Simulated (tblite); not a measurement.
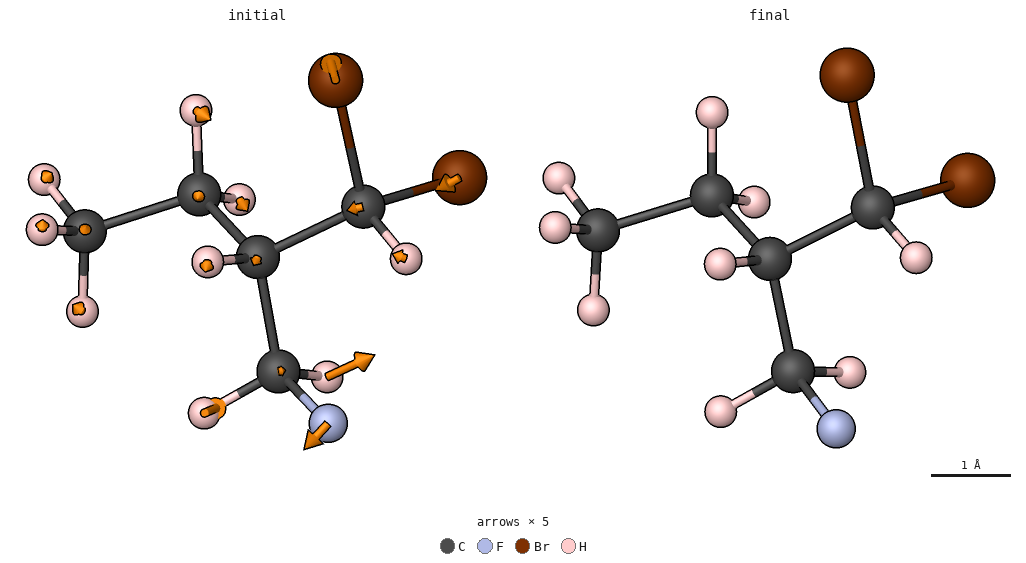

The structure of C₅H₉Br₂F before (left) and after (right) a relaxation, at one scale. The orange arrows give the displacements, 5 times their true length.

The picture is a ball-and-stick view, seen at a tilt.

These are results of GFN2-xTB geometry optimisation, gas phase in tblite 0.8.0, not measurements. 

Question: What changed between the two?

Answer: The atom that moves furthest after the best rigid fit is an H atom (0.15 Å). By element the largest moves are H 0.15 Å, Br 0.14 Å, F 0.09 Å, C 0.05 Å. Near-neighbour distances that change, for instance: C–C 1.550 → 1.524 Å, C–H 1.076 → 1.093 Å, C–H 1.103 → 1.093 Å, C–F 1.368 → 1.374 Å. Among the angles between lasting bonds that change: Br–C–Br 111.7° → 108.8°, Br–C–H 104.1° → 106.2°. Over 56 geometry steps the energy falls by 1.49 kcal/mol.

The GFN2-xTB geometry optimisation behind this (17 atoms in its input) took 1.9 s (wall time) on one thread of Intel Xeon at 2.5 GHz, with a peak memory of 0.18 GiB. The host was shared with other jobs.
